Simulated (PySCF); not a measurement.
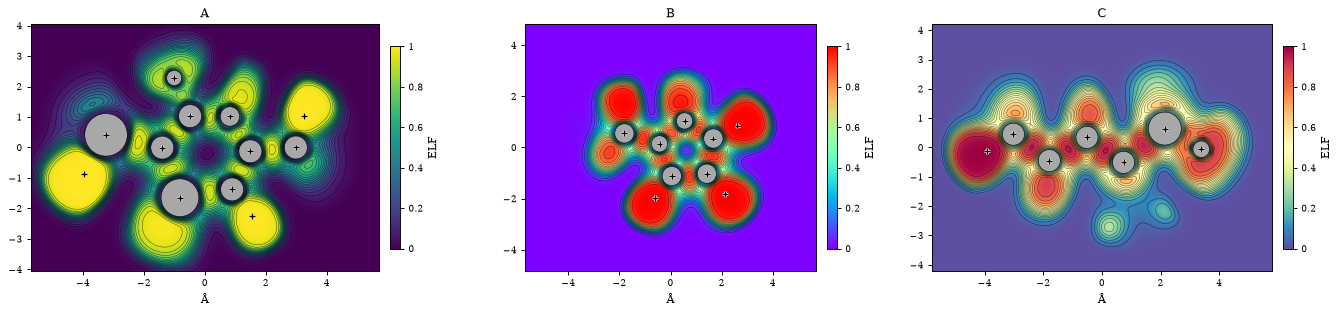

The electron localisation function of 3 systems, each on a plane through atoms (crosses mark nuclei in the plane; grey discs cover the cores).

All numbers below come from PySCF 2.14.0, PBE0/pcSseg-1, SCF density, gas phase, non-relativistic.

System 1: C₅H₇FNPSi (SMILES Cc1cpc([SiH3])c(F)n1), the plane of atoms C1, C2 and N9. Geometry: GFN2-xTB.

```yaml
atoms:
  - { symbol: C, position_ang: [-2.8540, 0.9185, -0.0250] }
  - { symbol: C, position_ang: [-1.4835, 0.3140, -0.0116] }
  - { symbol: C, position_ang: [-1.3217, -1.0604, -0.0832] }
  - { symbol: P, position_ang: [0.2090, -1.8732, -0.0930] }
  - { symbol: C, position_ang: [1.2895, -0.5106, 0.0134] }
  - { symbol: Si, position_ang: [3.1731, -0.7116, 0.0178] }
  - { symbol: C, position_ang: [0.7613, 0.7618, 0.0855] }
  - { symbol: F, position_ang: [1.6601, 1.7726, 0.1792] }
  - { symbol: N, position_ang: [-0.4792, 1.1754, 0.0753] }
  - { symbol: H, position_ang: [-2.7691, 2.0004, -0.0588] }
  - { symbol: H, position_ang: [-3.4003, 0.6316, 0.8723] }
  - { symbol: H, position_ang: [-3.4150, 0.5682, -0.8892] }
  - { symbol: H, position_ang: [-2.2091, -1.6779, -0.1421] }
  - { symbol: H, position_ang: [3.6915, -0.1734, 1.2740] }
  - { symbol: H, position_ang: [3.4329, -2.1471, -0.0961] }
  - { symbol: H, position_ang: [3.7069, 0.0206, -1.1298] }
```

System 2: C₇H₁₂N₂ (SMILES CCCCn1cccn1), the plane of atoms N5, C6 and H19. Geometry: GFN2-xTB.

| atom | x (Å) | y (Å) | z (Å) |
| --- | --- | --- | --- |
| C | -2.7663 | 0.2057 | -1.0687 |
| C | -1.5870 | -0.4470 | -0.3593 |
| C | -1.0954 | 0.3977 | 0.8135 |
| C | 0.1383 | -0.2181 | 1.4820 |
| N | 1.2803 | -0.1986 | 0.6107 |
| C | 2.0998 | 0.8418 | 0.3608 |
| C | 3.0112 | 0.4181 | -0.5783 |
| C | 2.6488 | -0.9098 | -0.8381 |
| N | 1.6033 | -1.2628 | -0.1152 |
| H | -3.1042 | -0.4148 | -1.8948 |
| H | -3.5979 | 0.3441 | -0.3809 |
| H | -2.4846 | 1.1794 | -1.4639 |
| H | -1.8822 | -1.4319 | 0.0081 |
| H | -0.7687 | -0.5935 | -1.0663 |
| H | -1.8878 | 0.4881 | 1.5590 |
| H | -0.8480 | 1.4025 | 0.4623 |
| H | 0.3839 | 0.3314 | 2.3956 |
| H | -0.0589 | -1.2627 | 1.7323 |
| H | 1.9865 | 1.7824 | 0.8618 |
| H | 3.8171 | 0.9750 | -1.0103 |
| H | 3.1027 | -1.6099 | -1.5109 |

System 3: C₅H₁₁ClO₂S (SMILES CCC[C@H](C)S(=O)(=O)Cl), the plane of atoms C4, S6 and O7. Geometry: GFN2-xTB.

```xyz
20

C     2.8467   -0.1197    0.1632
C     1.5366    0.5298   -0.2632
C     0.3549   -0.4157   -0.0318
C    -0.9716    0.1848   -0.4367
C    -1.5281    1.2650    0.4548
S    -2.1798   -1.1755   -0.4020
O    -3.4953   -0.7019   -0.6935
O    -1.6949   -2.3137   -1.1152
Cl   -2.1876   -1.6968    1.5672
H     3.6797    0.5586   -0.0024
H     2.8170   -0.3760    1.2193
H     3.0255   -1.0292   -0.4046
H     1.3877    1.4473    0.3080
H     1.5875    0.7962   -1.3207
H     0.5047   -1.3299   -0.6105
H     0.3156   -0.6897    1.0245
H    -0.9818    0.4777   -1.4872
H    -1.4514    0.9727    1.5001
H    -0.9931    2.2020    0.3131
H    -2.5774    1.4245    0.2147
```

Which map belongs to which system?

Answer. Panel A is system 1, C₅H₇FNPSi: the plane holds C, P, Si, F, N and H. C–N (1.31 Å): the ELF peaks at about 0.90 between the atoms: a covalent bond. Panel B is system 2, C₇H₁₂N₂: the plane holds C, N and H. C–N (1.32 Å): the ELF peaks at about 0.90 between the atoms: localised, covalent bonding. Panel C is system 3, C₅H₁₁ClO₂S: the plane holds C, S, O and H. S–O (1.43 Å): the ELF peaks at about 0.80 between the atoms; a short, strongly polar bond.

Timing: 3 timed runs behind this (PBE0/pcSseg-1 NMR shielding; inputs of 16 to 21 atoms) took 1.8 to 2.3 min of wall time each, on one thread (processor not recorded).
